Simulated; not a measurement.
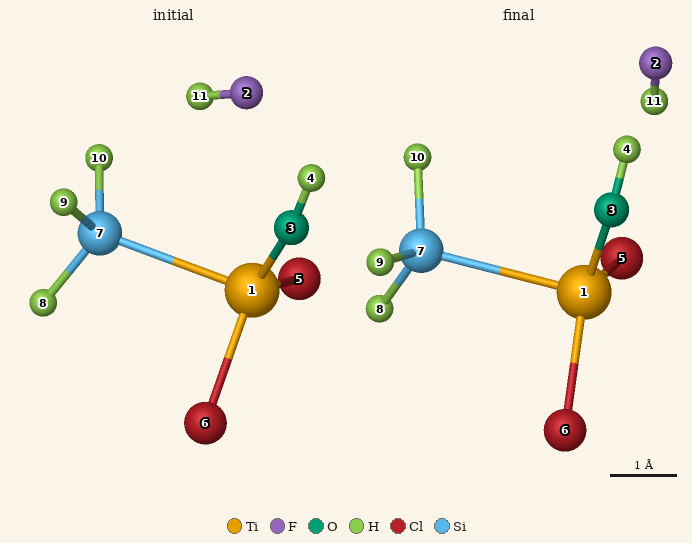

The structure of TiSiH5OCl2F before (left) and after (right) a relaxation, at one scale.

Style: ball-and-stick. Shown at a tilt.

The run was meant to prepare an end point of a later path (reaction) calculation, from a guessed geometry; whether the relaxed structure still is that end point isn't judged here.

Computed with RHF/def2-SVP. Set-up: no spin polarisation; force threshold 0.03 eV/Å; at most 50 steps.

Summarise the run.

The energy falls by 0.320 eV in 24 accepted moves (27 points after the start). The largest force component goes from 0.81 to 0.022 eV/Å. The line search rejected the trial steps at points 3, 9, 21 of the run, counted from 0. The largest move after the best rigid fit is that of H11, 1.66 Å. By element the largest moves are H 1.66 Å, F 1.06 Å, O 0.50 Å, Si 0.49 Å, Cl 0.47 Å, Ti 0.22 Å. Near-neighbour distances that change, for instance: Ti1–F2 3.033 → 3.690 Å, Ti1–Si7 2.489 → 2.557 Å, Ti1–Cl5 2.232 → 2.254 Å, Si7–H10 1.487 → 1.479 Å. Among the angles between lasting bonds that change: Ti1–O3–H4 159.4° → 144.0°, O3–Ti1–Cl5 124.7° → 113.0°, O3–Ti1–Si7 103.8° → 96.4°. Among other motions, groups turn about Ti1–Si7 by about 25°. Cost: 75 s on 4 threads of Arm Neoverse V1, on a shared host, peak memory 0.39 GiB.

Limits of the set-up: Hartree-Fock leaves out electron correlation.
